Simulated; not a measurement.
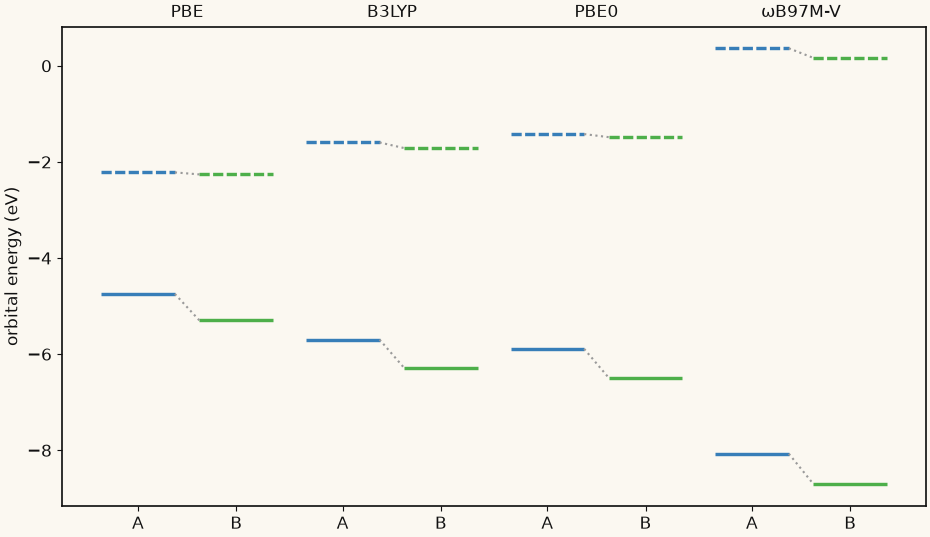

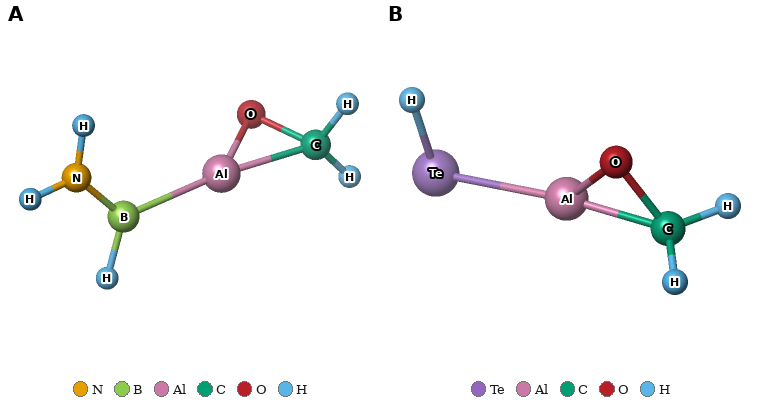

One change: A, CH₅AlBNO (SMILES N[BH][Al]1[CH2][O]1), becomes B, CH₃AlOTe (SMILES [TeH][Al]1[CH2][O]1). BNH₃ (bound through B) on Al is replaced by TeH. HOMO (solid) and LUMO (dashed) computed in def2-TZVPP at PBE0-D4/def2-TZVP geometries, both minima by their frequencies, gas phase. Empty levels above zero depend strongly on the basis.

Question: What does the change do to HOMO and LUMO?

Answer: PBE: the HOMO falls by 0.55 eV, the LUMO falls by 0.04 eV, and the separation goes from 2.53 to 3.04 eV. B3LYP: the HOMO falls by 0.59 eV, the LUMO falls by 0.12 eV, and the separation goes from 4.10 to 4.57 eV. PBE0: the HOMO falls by 0.60 eV, the LUMO falls by 0.06 eV, and the separation goes from 4.47 to 5.01 eV. ωB97M-V: the HOMO falls by 0.63 eV, the LUMO falls by 0.20 eV, and the separation goes from 8.44 to 8.87 eV.

Question: Do the functionals agree on the effect?

Answer: They agree on the direction for both levels; the HOMO shift lies between −0.63 and −0.55 eV and the LUMO shift between −0.20 and −0.04 eV, while the separations themselves differ by up to 5.9 eV between functionals.

Note: core potentials past krypton; spin-orbit coupling is left out, and with Te it can shift these values; one conformer of each flexible molecule.
